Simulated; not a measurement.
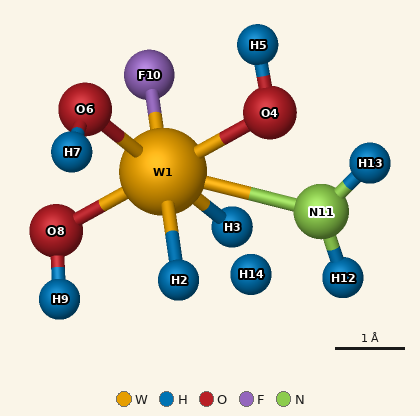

Fig. 1: The starting structure (ball-and-stick view, seen at a tilt; atoms are numbered from 1 in the order of the input). Sticks mark near contacts. Bond lengths as drawn: F–W 1.85 Å, H–N 1.06 Å, H–O 1.01 Å, H–W 1.72 to 2.07 Å, N–W 2.38 Å and O–W 1.94 Å.

## Geometry relaxation of WNH$_{8}$O$_{3}$F (part 1 of 2)

System: WNH$_{8}$O$_{3}$F.
Method: RKS PBE0/def2-SVP.

The input holds or restrains some coordinates. It belongs to a series of runs on one base structure; here: pulled along the bonds that form and break, towards end B. Figures and captions count atoms from 1; the log counts them from 0 in places.

**The input**
```yaml
crystal:
  periodic: [false, false, false]
  atoms:
    - { symbol: W, position_ang: [0.0, 0.0, 0.0] }
    - { symbol: H, position_ang: [0.0, 0.0, 2.07] }
    - { symbol: H, position_ang: [1.72, 0.0, 0.0] }
    - { symbol: O, position_ang: [0.0, 1.94, 0.0] }
    - { symbol: H, position_ang: [-0.6343, 2.2771, -0.71] }
    - { symbol: O, position_ang: [-1.94, 0.0, 0.0] }
    - { symbol: H, position_ang: [-2.2771, -0.1263, 0.9437] }
    - { symbol: O, position_ang: [0.0, -1.94, 0.0] }
    - { symbol: H, position_ang: [0.3816, -2.2771, 0.8723] }
    - { symbol: F, position_ang: [0.0, 0.0, -1.85] }
    - { symbol: "N", position_ang: [1.5641, 1.6294, 0.7505] }
    - { symbol: H, position_ang: [2.4032, 1.3328, 1.3263] }
    - { symbol: H, position_ang: [1.4216, 2.6516, 0.5089] }
    - { symbol: H, position_ang: [0.7512, 0.7826, 1.9573] }
basis:
  gaussian: { orbitals: def2-SVP }
hamiltonian:
  xc: pbe0
relax:
  f_tol: 0.15
  max_steps: 25
  restrain:
    - { distance: [0, 10], at: 2.08, k: 30.0 }
    - { distance: [13, 1], at: 0.66, k: 30.0 }
    - { distance: [0, 1], at: 2.92, k: 30.0 }
    - { distance: [13, 10], at: 2.26, k: 30.0 }
output:
  orbitals: {}
```

Launch command:
```bash
dft run input.yaml --threads 4 --pin off --max-ram 5120MiB --backend cpu --events-out ev --progress --plain --runs-dir out
```

**Output**
```
The last accepted step is kept in [file] (removed where the run ends without a failure and the disk answers)
Engine: dft, x86_64-unknown-linux-gnu
Functional definition: PBE0
  parameter a = 0.25
  parameter kappa = 0.804
  parameter beta = 0.06672455060314922
  exchange = (1 - a)*pbe_x(kappa = kappa, mu = beta*pi^2/3) + a*exact_x
  correlation = pbe_c(beta = beta)
1519 factors; integrals over basis functions are off by at most 4.4e-4 eV
mean field evaluation 1: about -12255.8139 eV, gradient 1.1e2 eV
mean field evaluation 2: about -11927.7461 eV, gradient 3.4e2 eV
mean field evaluation 4: about -12275.7202 eV, gradient 4.5e1 eV
mean field evaluation 8: about -12279.6923 eV, gradient 1.4e0 eV
mean field evaluation 16: about -12279.8131 eV, gradient 3.7e-3 eV
mean field -12279.81309940 eV, -451.2748078467 hartree, gradient 6.0e-5 eV, S^2 0.000000; 0 other end points of the search recorded, 0 dependent functions left out
the calculation of the forces begins
reference -12279.81315441 eV, -451.2748098681 hartree; 31, 31 occupied and 111, 111 virtual orbitals, 1519 factors
relax step   1: F+E_penalty+E_count = -12279.81309940 eV  Δ(F+E_penalty+E_count) = +0.000e0 eV  max|allowed force component| = 9.618e0 eV/Å  E_restraint = 19.95438930 eV  max|allowed force component, restraints' pulls added| = 2.366e1 eV/Å  Δτ_max = 0.0000 Å  (41 SCF iters, accepted)
  distance W 0 - N 10 = 2.3800 Å
  distance H 13 - H 1 = 1.0906 Å
  distance W 0 - H 1 = 2.0700 Å
  distance H 13 - N 10 = 1.6835 Å
these checks for a lower state are left out or cut short: starts, cluster_reference, orbital_swaps, neighbouring_geometries, increment
1519 factors; integrals over basis functions are off by at most 4.3e-4 eV
mean field evaluation 32: about -12281.5336 eV, gradient 6.8e-4 eV
mean field -12281.53364280 eV, -451.3380366504 hartree, gradient 2.2e-5 eV, S^2 0.000000; 0 other end points of the search recorded, 0 dependent functions left out
[... from here on the field's lines of each further geometry are left out, up to the last ...]
relax step   2: F+E_penalty+E_count = -12281.53364280 eV  Δ(F+E_penalty+E_count) = -1.721e0 eV  max|allowed force component| = 6.667e0 eV/Å  E_restraint = 8.04182702 eV  max|allowed force component, restraints' pulls added| = 1.433e1 eV/Å  Δτ_max = 0.1949 Å  (52 SCF iters, accepted)
relax step   3: F+E_penalty+E_count = -12283.19388000 eV  Δ(F+E_penalty+E_count) = -1.660e0 eV  max|allowed force component| = 4.488e0 eV/Å  E_restraint = 1.48674867 eV  max|allowed force component, restraints' pulls added| = 8.305e0 eV/Å  Δτ_max = 0.1945 Å  (43 SCF iters, accepted)
relax step   4: F+E_penalty+E_count = -12285.18349156 eV  Δ(F+E_penalty+E_count) = -1.990e0 eV  max|allowed force component| = 1.980e0 eV/Å  E_restraint = 0.11806648 eV  max|allowed force component, restraints' pulls added| = 2.131e0 eV/Å  Δτ_max = 0.1932 Å  (41 SCF iters, accepted)
relax step   5: F+E_penalty+E_count = -12286.20496531 eV  Δ(F+E_penalty+E_count) = -1.021e0 eV  max|allowed force component| = 1.291e0 eV/Å  E_restraint = 0.08728542 eV  max|allowed force component, restraints' pulls added| = 1.291e0 eV/Å  Δτ_max = 0.1948 Å  (38 SCF iters, accepted)
relax step   6: F+E_penalty+E_count = -12286.62255820 eV  Δ(F+E_penalty+E_count) = -4.176e-1 eV  max|allowed force component| = 1.369e0 eV/Å  E_restraint = 0.09333179 eV  max|allowed force component, restraints' pulls added| = 1.062e0 eV/Å  Δτ_max = 0.2000 Å  (34 SCF iters, accepted)
relax step   7: F+E_penalty+E_count = -12286.95832508 eV  Δ(F+E_penalty+E_count) = -3.358e-1 eV  max|allowed force component| = 1.501e0 eV/Å  E_restraint = 0.10478424 eV  max|allowed force component, restraints' pulls added| = 1.501e0 eV/Å  Δτ_max = 0.1952 Å  (40 SCF iters, accepted)
relax step   8: F+E_penalty+E_count = -12287.23964312 eV  Δ(F+E_penalty+E_count) = -2.813e-1 eV  max|allowed force component| = 1.181e0 eV/Å  E_restraint = 0.10426388 eV  max|allowed force component, restraints' pulls added| = 5.808e-1 eV/Å  Δτ_max = 0.2000 Å  (39 SCF iters, accepted)
relax step   9: F+E_penalty+E_count = -12287.24208266 eV  Δ(F+E_penalty+E_count) = -2.440e-3 eV  max|allowed force component| = 1.831e0 eV/Å  E_restraint = 0.10639280 eV  max|allowed force component, restraints' pulls added| = 9.740e-1 eV/Å  Δτ_max = 0.1999 Å  (41 SCF iters, accepted)
relax step  10: F+E_penalty+E_count = -12287.30701290 eV  Δ(F+E_penalty+E_count) = -6.493e-2 eV  max|allowed force component| = 9.844e-1 eV/Å  E_restraint = 0.13014970 eV  max|allowed force component, restraints' pulls added| = 9.198e-1 eV/Å  Δτ_max = 0.1610 Å  (34 SCF iters, accepted)
relax step  11: F+E_penalty+E_count = -12287.33149958 eV  Δ(F+E_penalty+E_count) = -2.449e-2 eV  max|allowed force component| = 1.236e0 eV/Å  E_restraint = 0.11327516 eV  max|allowed force component, restraints' pulls added| = 8.579e-1 eV/Å  Δτ_max = 0.1559 Å  (34 SCF iters, accepted)
relax step  12: F+E_penalty+E_count = -12287.38274819 eV  Δ(F+E_penalty+E_count) = -5.125e-2 eV  max|allowed force component| = 1.428e0 eV/Å  E_restraint = 0.11548887 eV  max|allowed force component, restraints' pulls added| = 4.644e-1 eV/Å  Δτ_max = 0.2000 Å  (41 SCF iters, accepted)
relax step  13: F+E_penalty+E_count = -12287.41539038 eV  Δ(F+E_penalty+E_count) = -3.264e-2 eV  max|allowed force component| = 1.405e0 eV/Å  E_restraint = 0.13236386 eV  max|allowed force component, restraints' pulls added| = 7.805e-1 eV/Å  Δτ_max = 0.1443 Å  (35 SCF iters, accepted)
the calculation of the forces begins
reference -12287.40525520 eV, -451.5538144262 hartree; 31, 31 occupied and 111, 111 virtual orbitals, 1519 factors
relax step  14: F+E_penalty+E_count = -12287.40520036 eV  Δ(F+E_penalty+E_count) = +1.019e-2 eV  max|allowed force component| = 1.489e0 eV/Å  E_restraint = 0.11012500 eV  max|allowed force component, restraints' pulls added| = 1.246e-1 eV/Å  Δτ_max = 0.0428 Å  (36 SCF iters, accepted)
  distance W 0 - N 10 = 2.0180 Å
  distance H 13 - H 1 = 0.7162 Å
  distance W 0 - H 1 = 2.9357 Å
  distance H 13 - N 10 = 2.2696 Å
1519 factors; integrals over basis functions are off by at most 3.5e-4 eV
mean field evaluation 128: about -12287.4052 eV, gradient 2.5e-5 eV
```

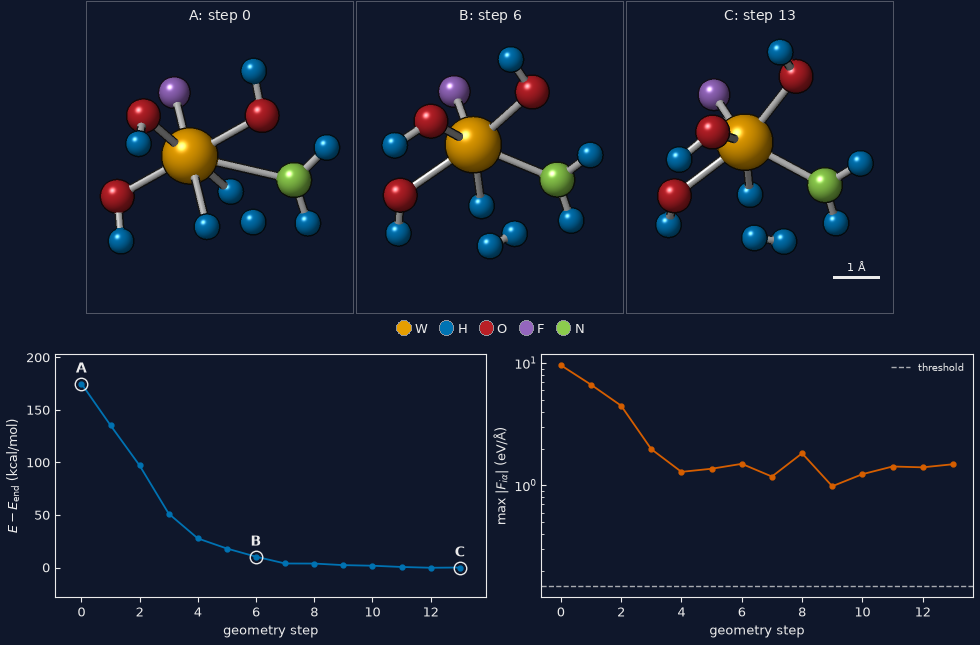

Fig. 2: Frames of the restrained relaxation (ball-and-stick view, seen at a tilt) above the curves, on which the letters mark them (the first geometry is step 0 here and step 1 in the log).

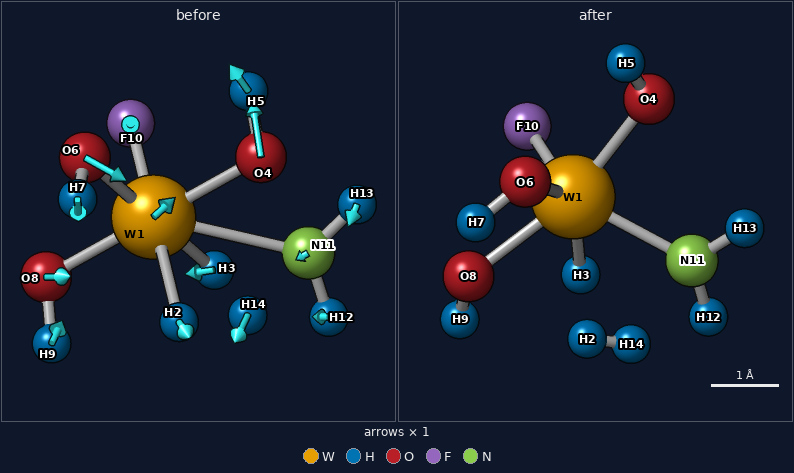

Fig. 3: Before (left) and after (right) the restrained relaxation, at one scale (ball-and-stick view, seen at a tilt). The teal arrows give the displacements, at true length. O4 moves most after the best rigid fit: 0.93 Å. By element the largest moves are O 0.93 Å, H 0.76 Å, W 0.50 Å, F 0.43 Å, N 0.23 Å. Among the contacts that change: W1–H2 2.070 → 2.936 Å, H2–H14 1.091 → 0.716 Å, W1–N11 2.380 → 2.018 Å, O8–H9 1.010 → 0.963 Å. New bonds form: H2–H14 (1.09 → 0.72 Å). Bonds break: W1–H2 (2.07 → 2.94 Å). Among the angles that change: H3–W1–O4 90.0° → 132.6°, H3–W1–O6 180.0° → 140.8°, O4–W1–N11 46.8° → 80.1°. Over 13 geometry steps the energy falls by 175.1 kcal/mol. Largest force component: 9.6 eV/Å at the start, 1.5 eV/Å at the end. (Atoms are counted from 1 in the order of the input.)

```
mean field -12287.40520036 eV, -451.5538124107 hartree, gradient 2.5e-5 eV, S^2 0.000000; 1 other end points of the search recorded, 0 dependent functions left out
the calculation of the forces begins
reference -12287.40525520 eV, -451.5538144262 hartree; 31, 31 occupied and 111, 111 virtual orbitals, 1519 factors
Total energy: -12287.40525520 eV, -451.5538144262 hartree
Atom 0 at     0.177812     0.358388    -0.303584 Å, force     1.221013     1.118354     0.574457 eV/Å
Atom 1 at    -0.121842     0.161766     2.610126 Å, force    -1.489304    -1.098382     0.432739 eV/Å
Atom 2 at     1.658171    -0.481026    -0.209506 Å, force    -0.042622    -0.015156     0.014596 eV/Å
Atom 3 at    -0.273272     2.146271    -0.848157 Å, force    -0.063675    -0.069900     0.004813 eV/Å
Atom 4 at    -1.222657     2.335239    -0.849007 Å, force     0.062963     0.021138    -0.024456 eV/Å
Atom 5 at    -1.542968     0.422159     0.523851 Å, force     0.077759    -0.095085     0.061738 eV/Å
Atom 6 at    -1.762725    -0.428461     0.943818 Å, force     0.036167     0.101200    -0.079325 eV/Å
Atom 7 at    -0.162504    -1.460581     0.359873 Å, force     0.073231    -0.108252     0.020652 eV/Å
Atom 8 at     0.565639    -2.091500     0.364276 Å, force    -0.070940     0.059462    -0.015703 eV/Å
Atom 9 at     0.278126    -0.139266    -2.092122 Å, force     0.001512    -0.011746     0.028950 eV/Å
Atom 10 at     1.519510     1.402226     0.783862 Å, force    -1.022498    -0.830289    -1.223834 eV/Å
Atom 11 at     2.406391     1.050139     1.128820 Å, force    -0.073502     0.057495    -0.045706 eV/Å
Atom 12 at     1.412321     2.413024     0.842126 Å, force     0.007315    -0.056811     0.011382 eV/Å
Atom 13 at     0.458300     0.581723     2.614623 Å, force     1.282580     0.927973     0.239696 eV/Å
Dipole moment:     0.190899    -0.017090     0.400271 e Å
```

Run time: the PBE0/def2-SVP relaxation behind this (14 atoms in its input) needed 20 s of wall time on 4 threads of AMD EPYC 9R45 (Zen 5), with a peak memory of 0.44 GiB. The host was shared, and the program was a development build.
